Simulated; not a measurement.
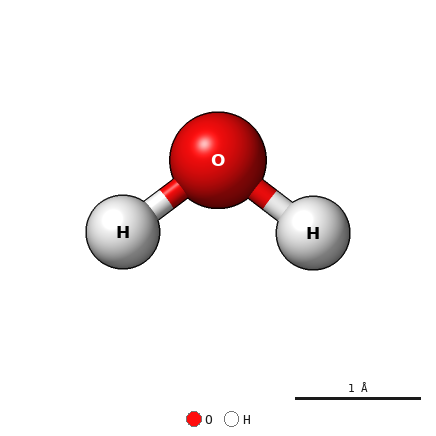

The geometry was computed by an optimisation with PBE0-D4/def2-TZVP.

**What is the molecular formula?**

H₂O, 3 atoms: 2 hydrogen and 1 oxygen.

**How many bonds of each kind are drawn?**

2 O–H. Sticks follow a distance rule.

**Which point group does it belong to?**

C2v.

The PBE0-D4/def2-TZVP relaxation behind this (3 atoms in its input) took 0.81 s (wall time) on 4 threads of Arm Neoverse V2. The host was shared, so the time is rough. The program was a development build.
